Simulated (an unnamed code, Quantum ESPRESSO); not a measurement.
# Thickness dependence of 1T-SiSe2, part 2 of 8

Aim: screening, gap and ionisation potential of 1T-SiSe2 against the number of layers.

Quantum ESPRESSO 7.5; plane-wave DFT, PBE, PseudoDojo norm-conserving pseudopotentials; geometry by the unnamed code with PAW datasets.

So far: Set-up; Geometry from the unnamed code, 1 layer.

## Step 3: Ground state, 1 layer: no field

The zero-field run is the reference. tefield and dipfield are on already, so that all runs share k-points and boundary.

Level of this step: plane-wave DFT, PBE, PseudoDojo norm-conserving pseudopotentials (Quantum ESPRESSO 7.5).

Contents of n1.f0.in:

```
&control
  prefix = 'n1.f0'
  outdir = './out'
  pseudo_dir = './pseudo'
  calculation = 'scf'
  tprnfor = .true.
  tefield = .true.
  dipfield = .true.
/
&system
  ibrav = 0
  nat = 3
  ntyp = 2
  ecutwfc = 78
  ecutrho = 312
  occupations = 'smearing'
  smearing = 'fd'
  degauss = 0.004
  edir = 3
  emaxpos = 0.97
  eopreg = 0.04
  eamp = 0.0
  nbnd = 22
/
&electrons
  conv_thr = 1e-09
  mixing_beta = 0.4
  electron_maxstep = 120
  mixing_mode = 'plain'
/
ATOMIC_SPECIES
  Se  78.9710  Se.dojo-sr-pbe-0.4.1-standard.upf
  Si  28.0850  Si.dojo-sr-pbe-0.4.1-standard.upf
CELL_PARAMETERS angstrom
  3.50793631955176 0.00000000000000 -0.00000000000000
  -1.75396815977588 3.03796196758991 0.00000000000000
  -0.00000000000000 0.00000000000000 18.80804977810000
ATOMIC_POSITIONS crystal
  Se  0.666666666667 0.333333333333 0.423608592488
  Si  0.000000000000 -0.000000000000 0.500000103918
  Se  0.333333333333 0.666666666667 0.576391303593
K_POINTS automatic
  12 12 1 0 0 0
```

Started as:

```bash
$ OMP_NUM_THREADS=1 mpirun -n 4 pw.x -nk 4 -in n1.f0.in > n1.f0.out
```

What it wrote:

```text
Program PWSCF v.7.5 starts
[citation notice left out]

     Parallel version (MPI & OpenMP), running on       4 processor cores
     Number of MPI processes:                 4
     Threads/MPI process:                     1

     MPI processes distributed on     1 nodes
[...]
Current dimensions of program PWSCF are:
     Max number of different atomic species (ntypx) = 10
     Max number of k-points (npk) =  40000
     Max angular momentum in pseudopotentials (lmaxx) =  4
     Presently no symmetry can be used with electric field

     K-points division:     npool     =       4
     Subspace diagonalization in iterative solution of the eigenvalue problem:
     a serial algorithm will be used

     G-vector sticks info
     --------------------
     sticks:   dense  smooth     PW     G-vecs:    dense   smooth      PW
     Sum         955     955    295               126049   126049   21393

     Using Slab Decomposition

     bravais-lattice index     =            0
     lattice parameter (alat)  =       6.6290  a.u.
     unit-cell volume          =    1352.6156 (a.u.)^3
     number of atoms/cell      =            3
     number of atomic types    =            2
     number of electrons       =        36.00
     number of Kohn-Sham states=           22
     kinetic-energy cutoff     =      78.0000  Ry
     charge density cutoff     =     312.0000  Ry
     scf convergence threshold =      1.0E-09
     mixing beta               =       0.4000
     number of iterations used =            8  plain     mixing
     Exchange-correlation= PBE
                           (   1   4   3   4   0   0   0)

     celldm(1)=   6.629039  celldm(2)=   0.000000  celldm(3)=   0.000000
     celldm(4)=   0.000000  celldm(5)=   0.000000  celldm(6)=   0.000000

     crystal axes: (cart. coord. in units of alat)
               a(1) = (   1.000000   0.000000  -0.000000 )
               a(2) = (  -0.500000   0.866025   0.000000 )
               a(3) = (  -0.000000   0.000000   5.361571 )

     reciprocal axes: (cart. coord. in units 2 pi/alat)
               b(1) = (  1.000000  0.577350  0.000000 )
               b(2) = ( -0.000000  1.154701 -0.000000 )
               b(3) = (  0.000000  0.000000  0.186512 )

     PseudoPot. # 1 for Se read from file:
     ./pseudo/Se.dojo-sr-pbe-0.4.1-standard.upf
     Pseudo is Norm-conserving + core correction, Zval = 16.0
     Generated using ONCVPSP code by D. R. Hamann
     Using radial grid of 1214 points,  6 beta functions with:
                l(1) =   0
                l(2) =   0
                l(3) =   1
                l(4) =   1
                l(5) =   2
                l(6) =   2

     PseudoPot. # 2 for Si read from file:
     ./pseudo/Si.dojo-sr-pbe-0.4.1-standard.upf
     Pseudo is Norm-conserving + core correction, Zval =  4.0
     Generated using ONCVPSP code by D. R. Hamann
     Using radial grid of 1510 points,  6 beta functions with:
                l(1) =   0
                l(2) =   0
                l(3) =   1
                l(4) =   1
                l(5) =   2
                l(6) =   2

     atomic species   valence    mass     pseudopotential
     Se               16.00    78.97100     Se( 1.00)
     Si                4.00    28.08500     Si( 1.00)

     No symmetry found

   Cartesian axes

     site n.     atom                  positions (alat units)
         1        Se     tau(   1) = (   0.5000000   0.2886751   2.2712076  )
         2        Si     tau(   2) = (   0.0000000   0.0000000   2.6807861  )
         3        Se     tau(   3) = (  -0.0000000   0.5773503   3.0903629  )

     number of k points=    74  Fermi-Dirac smearing, width (Ry)=  0.0040
                       cart. coord. in units 2pi/alat
        k(    1) = (   0.0000000   0.0000000   0.0000000), wk =   0.0138889
        k(    2) = (   0.0000000   0.0962250   0.0000000), wk =   0.0277778
        k(    3) = (   0.0000000   0.1924501   0.0000000), wk =   0.0277778
        k(    4) = (   0.0000000   0.2886751   0.0000000), wk =   0.0277778
        k(    5) = (   0.0000000   0.3849002   0.0000000), wk =   0.0277778
        k(    6) = (   0.0000000   0.4811252   0.0000000), wk =   0.0277778
        k(    7) = (   0.0000000  -0.5773503   0.0000000), wk =   0.0138889
        k(    8) = (   0.0833333   0.0481125   0.0000000), wk =   0.0277778
        k(    9) = (   0.0833333   0.1443376   0.0000000), wk =   0.0277778
        k(   10) = (   0.0833333   0.2405626   0.0000000), wk =   0.0277778
[...]
k(   74) = (  -0.5000000  -0.8660254   0.0000000), wk =   0.0138889

     Dense  grid:   126049 G-vectors     FFT dimensions: (  40,  40, 200)

     Initial potential from superposition of free atoms

     starting charge      35.9992, renormalised to      36.0000

     negative rho (up, down):  3.512E-06 0.000E+00

     Adding external electric field

     Computed dipole along edir(3) :
        Dipole               -0.0000 Ry au,         -0.0000 Debye
        Dipole field         -0.0000 Ry au,

        Potential amp.        0.0000 Ry
        Total length         34.1204 bohr

     Starting wfcs are   22 randomized atomic wfcs

     Self-consistent Calculation

     iteration #  1     ecut=    78.00 Ry     beta= 0.40
     Davidson diagonalization with overlap
     ethr =  1.00E-02,  avg # of iterations =  4.5

     Threshold (ethr) on eigenvalues was too large:
     Diagonalizing with lowered threshold

     Davidson diagonalization with overlap
     ethr =  1.11E-04,  avg # of iterations =  7.4

     negative rho (up, down):  1.183E-06 0.000E+00

     Adding external electric field

     Computed dipole along edir(3) :
        Dipole               -0.0000 Ry au,         -0.0000 Debye
        Dipole field         -0.0000 Ry au,

        Potential amp.        0.0000 Ry
        Total length         34.1204 bohr

     total energy              =    -493.47806168 Ry
     estimated scf accuracy    <       0.04187032 Ry

     iteration #  2     ecut=    78.00 Ry     beta= 0.40
[...]
negative rho (up, down):  1.123E-07 0.000E+00

[...]
Dipole                0.0001 Ry au,          0.0002 Debye
[...]
total energy              =    -493.47848612 Ry
     estimated scf accuracy    <       0.00942422 Ry

     iteration #  3     ecut=    78.00 Ry     beta= 0.40
[...]
Dipole               -0.0003 Ry au,         -0.0007 Debye
[...]
total energy              =    -493.47904164 Ry
     estimated scf accuracy    <       0.00076932 Ry

     iteration #  4     ecut=    78.00 Ry     beta= 0.40
[...]
Dipole                0.0006 Ry au,          0.0015 Debye
[...]
total energy              =    -493.47910740 Ry
     estimated scf accuracy    <       0.00003439 Ry

     iteration #  5     ecut=    78.00 Ry     beta= 0.40
[...]
Dipole               -0.0019 Ry au,         -0.0048 Debye
[...]
total energy              =    -493.47911372 Ry
     estimated scf accuracy    <       0.00000753 Ry

     iteration #  6     ecut=    78.00 Ry     beta= 0.40
[...]
Dipole                0.0005 Ry au,          0.0012 Debye
[...]
total energy              =    -493.47911330 Ry
     estimated scf accuracy    <       0.00001034 Ry

     iteration #  7     ecut=    78.00 Ry     beta= 0.40
[...]
Dipole                0.0001 Ry au,          0.0001 Debye
[...]
total energy              =    -493.47911472 Ry
     estimated scf accuracy    <       0.00000079 Ry

     iteration #  8     ecut=    78.00 Ry     beta= 0.40
[...]
Dipole               -0.0000 Ry au,         -0.0001 Debye
[...]
total energy              =    -493.47911481 Ry
     estimated scf accuracy    <       0.00000003 Ry

     iteration #  9     ecut=    78.00 Ry     beta= 0.40
[...]
Dipole               -0.0000 Ry au,         -0.0000 Debye
[...]
total energy              =    -493.47911482 Ry
     estimated scf accuracy    <          5.5E-09 Ry

     iteration # 10     ecut=    78.00 Ry     beta= 0.40
[...]
Dipole                0.0000 Ry au,          0.0001 Debye
[...]
End of self-consistent calculation

          k = 0.0000 0.0000 0.0000 ( 15819 PWs)   bands (ev):

   -48.2760 -48.2760 -48.2760 -48.2760 -48.2161 -48.2161 -48.2154 -48.2154
   -48.1981 -48.1977 -16.0507 -14.0868  -7.1026  -2.5699  -1.6559  -1.6559
    -1.4656  -1.4656   1.0778   2.3436   3.1870   3.1870

          k = 0.0000 0.0962 0.0000 ( 15776 PWs)   bands (ev):

   -48.2760 -48.2759 -48.2759 -48.2758 -48.2161 -48.2161 -48.2155 -48.2154
   -48.1980 -48.1976 -15.9619 -14.0267  -7.0788  -2.6969  -2.4996  -2.1335
    -1.8067  -1.1991   1.6152   2.7202   3.1999   3.3568

          k = 0.0000 0.1925 0.0000 ( 15714 PWs)   bands (ev):

   -48.2760 -48.2759 -48.2755 -48.2754 -48.2163 -48.2162 -48.2156 -48.2153
   -48.1977 -48.1974 -15.7000 -13.8575  -7.0711  -4.1356  -2.7842  -2.7394
    -2.4009  -1.1539   1.5576   2.9645   3.8163   4.1736

          k = 0.0000 0.2887 0.0000 ( 15756 PWs)   bands (ev):

   -48.2760 -48.2759 -48.2750 -48.2750 -48.2165 -48.2163 -48.2158 -48.2154
   -48.1975 -48.1972 -15.2810 -13.6177  -7.3348  -5.2914  -3.6940  -3.2816
    -2.2661  -1.3154   0.7745   3.3169   4.2941   4.3358

          k = 0.0000 0.3849 0.0000 ( 15716 PWs)   bands (ev):

   -48.2760 -48.2759 -48.2746 -48.2745 -48.2166 -48.2164 -48.2159 -48.2153
   -48.1972 -48.1970 -14.7413 -13.3896  -8.0609  -5.9902  -4.1329  -3.6973
    -2.1832  -1.5298   0.0341   3.3270   3.8063   4.6565

          k = 0.0000 0.4811 0.0000 ( 15746 PWs)   bands (ev):

   -48.2760 -48.2759 -48.2743 -48.2742 -48.2168 -48.2165 -48.2161 -48.2154
   -48.1970 -48.1969 -14.1634 -13.3103  -8.7808  -6.5067  -4.0654  -3.9561
    -2.2261  -1.6920  -0.4816   3.1876   3.6279   4.7355

[...]
the Fermi energy is    -0.8794 ev

!    total energy              =    -493.47911482 Ry
     estimated scf accuracy    <          3.2E-10 Ry
     smearing contrib. (-TS)   =      -0.00003715 Ry
     internal energy E=F+TS    =    -493.47907767 Ry

     The total energy is F=E-TS. E is the sum of the following terms:
     one-electron contribution =   -1641.60062348 Ry
     hartree contribution      =     817.04015076 Ry
     xc contribution           =     -99.99847072 Ry
     ewald contribution        =     431.07986577 Ry
     electric field correction =       0.00000000 Ry

     convergence has been achieved in  10 iterations

     Forces acting on atoms (cartesian axes, Ry/au):

     atom    1 type  1   force =    -0.00000016    0.00000007   -0.00026867
     atom    2 type  2   force =     0.00000006   -0.00000000    0.00000467
     atom    3 type  1   force =     0.00000011   -0.00000007    0.00026401

     Total force =     0.000377     Total SCF correction =     0.000105
     SCF correction compared to forces is large: reduce conv_thr to get better values

[...]
=------------------------------------------------------------------------------=
   JOB DONE.
=------------------------------------------------------------------------------=
[key lines of the parts left out:]
Dipole field          0.0000 Ry au,
```

Read from the output:

```
free energy                          : -6714.1254 eV
energy at zero smearing              : -6714.1251 eV
Fermi energy                         : -0.8794 eV
dipole along the normal              : 2.08e-5 e·Å
valence top, on the run's zero       : -1.154 eV
conduction bottom, on the run's zero : -0.6610 eV
gap by band count                    : 0.4929 eV
```

The run needed 10 iterations to bring the estimated error under 1e-09 Ry; the largest force on any atom, held or free, is 0.01 eV/Å.

## Step 4: Potential by pp.x, 1 layer

The vacuum level is read from the electrostatic potential (plot_num = 11), averaged over planes.

Contents of n1.f0.pot.in:

```
&inputpp
  prefix = 'n1.f0'
  outdir = './out'
  filplot = 'n1.f0.pot.dat'
  plot_num = 11
/
```

Started as:

```bash
$ OMP_NUM_THREADS=1 mpirun -n 4 pp.x -in n1.f0.pot.in > n1.f0.pot.out
```

What it wrote:

```text
[banner, memory and clock lines left out]
Program POST-PROC v.7.5 starts

          URL

     ./out/n1.f0.save/

     IMPORTANT: XC functional enforced from input :
     Exchange-correlation= PBE
                           (   1   4   3   4   0   0   0)
     Any further DFT definition will be discarded
     Please, verify this is what you really want

     Adding external electric field

     Computed dipole along edir(3) :
        Dipole                0.0000 Ry au,          0.0001 Debye
        Dipole field          0.0000 Ry au,

        Potential amp.       -0.0000 Ry
        Total length         34.1204 bohr

     Calling punch_plot, plot_num =  11

     Adding external electric field

     Computed dipole along edir(3) :
        Dipole                0.0000 Ry au,          0.0001 Debye
        Dipole field          0.0000 Ry au,

        Potential amp.       -0.0000 Ry
        Total length         34.1204 bohr

     Writing data to file  n1.f0.pot.dat
     Message from routine chdens:
     namelist plot not found or invalid, exiting
```

Numbers from this step:

- slope of the potential above: 3.62e-5 eV/Å
- upper vacuum line continued to the top atoms, over the valence top: 5.688 eV
- slope of the potential below: -2.81e-5 eV/Å
- lower vacuum line continued to the bottom atoms, over the valence top: 5.689 eV
- vacuum level at the upper face over the valence top of the mesh: 5.688 eV
- vacuum level at the lower face over the valence top of the mesh: 5.689 eV

Electrostatic potential energy of an electron, with the sawtooth; zero at the highest filled level of the SCF mesh. Table of potential energy, planar mean by z:

```csv
z (Å),"potential energy, planar mean (eV)"
0,5.69
1,5.69
2,5.69
3,5.69
4,5.69
5,5.68
6,5.55
7,2.90
8,-11.1
9,-6.43
10,-5.21
11,-9.98
12,4.10
13,5.61
14,5.68
15,5.69
16,5.69
17,5.69
18,5.69
```

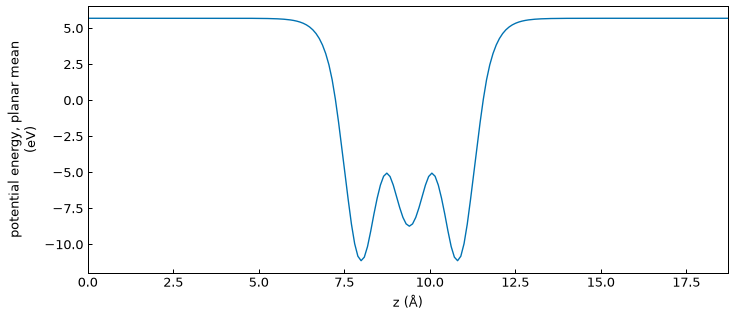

Potential energy, planar mean, plotted against z.

## Step 5: SCF with pw.x, 1 layer: field 0.1 V/Å

eamp is the field in Hartree atomic units (1 a.u. = 51.42 V/Å). With dipfield on, it is the field in the vacuum beside an isolated sheet. The run starts from the density of the one before.

n1.f1.in is the input of step 3 with these lines changed:

```diff
@@ -1,3 +1,3 @@
 &control
-  prefix = 'n1.f0'
+  prefix = 'n1.f1'
   outdir = './out'
@@ -21,3 +21,3 @@
   eopreg = 0.04
-  eamp = 0.0
+  eamp = 0.00194469
   nbnd = 22
@@ -29,2 +29,3 @@
   mixing_mode = 'plain'
+  startingpot = 'file'
 /
```

Started as:

```bash
$ cp -r out/n1.f0.save out/n1.f1.save
$ OMP_NUM_THREADS=1 mpirun -n 4 pw.x -nk 4 -in n1.f1.in > n1.f1.out
```

What it wrote:

```text
[banner, memory and clock lines left out]
Program PWSCF v.7.5 starts
[...]
number of electrons       =        36.00
     number of Kohn-Sham states=           22
     kinetic-energy cutoff     =      78.0000  Ry
     charge density cutoff     =     312.0000  Ry
[...]
number of k points=    74  Fermi-Dirac smearing, width (Ry)=  0.0040
[...]
Dense  grid:   126049 G-vectors     FFT dimensions: (  40,  40, 200)
     The initial density is read from file :
[...]
Starting wfcs are   22 randomized atomic wfcs
[...]
estimated scf accuracy    <       0.00641609 Ry
[...]
estimated scf accuracy    <       0.03976122 Ry
[...]
estimated scf accuracy    <       0.00002293 Ry
[...]
estimated scf accuracy    <       0.00001490 Ry
[...]
estimated scf accuracy    <       0.00000065 Ry
[...]
estimated scf accuracy    <       0.00000002 Ry
[...]
Computed dipole along edir(3) :
        Dipole                0.0567 Ry au,          0.1442 Debye
        Dipole field          0.0005 Ry au,
        E field amplitude [Ha a.u.]:  1.9447E-03
        Potential amp.        0.0967 Ry
        Total length         34.1204 bohr
[...]
the Fermi energy is    -0.8661 ev
!    total energy              =    -493.47922501 Ry
     estimated scf accuracy    <          8.9E-10 Ry
     smearing contrib. (-TS)   =      -0.00003716 Ry
     internal energy E=F+TS    =    -493.47918785 Ry
[...]
one-electron contribution =   -1641.59918119 Ry
     hartree contribution      =     817.03876814 Ry
     xc contribution           =     -99.99844985 Ry
     ewald contribution        =     431.07986577 Ry
     electric field correction =      -0.00019072 Ry
     convergence has been achieved in   7 iterations
[...]
Total force =     0.001209     Total SCF correction =     0.000108
[...]
```

Read from the output:

```
free energy                          : -6714.1269 eV
energy at zero smearing              : -6714.1266 eV
Fermi energy                         : -0.8661 eV
dipole along the normal              : 0.03002 e·Å
valence top, on the run's zero       : -1.141 eV
conduction bottom, on the run's zero : -0.6477 eV
```

## Step 6: Electrostatic potential, 1 layer

Contents of n1.f1.pot.in:

```
&inputpp
  prefix = 'n1.f1'
  outdir = './out'
  filplot = 'n1.f1.pot.dat'
  plot_num = 11
/
```

Started as:

```bash
$ OMP_NUM_THREADS=1 mpirun -n 4 pp.x -in n1.f1.pot.in > n1.f1.pot.out
```

This step gave:

- slope of the potential above: 0.1000 eV/Å
- upper vacuum line continued to the top atoms, over the valence top: 5.578 eV
- slope of the potential below: 0.09997 eV/Å
- lower vacuum line continued to the bottom atoms, over the valence top: 5.800 eV

The slope in the vacuum is 0.100 eV/Å for an applied 0.10 V/Å, as it should be.

(Continued in part 3 of 8.)

[Logs are printed without paths, hosts, clocks, repeated set-up lines and the standing remarks that a program may print on its own settings, such as how far it seeks lower states.]

[Hosts, paths, dates, database ids (printed as entryN), source tags and the programs' standing remarks are cut or masked in the printed files.]

[Maps of the electrostatic potential energy from the unnamed code leave out the sawtooth potential of an applied field or a dipole correction, so their vacuum need not be flat; planar profiles and work functions include it.]
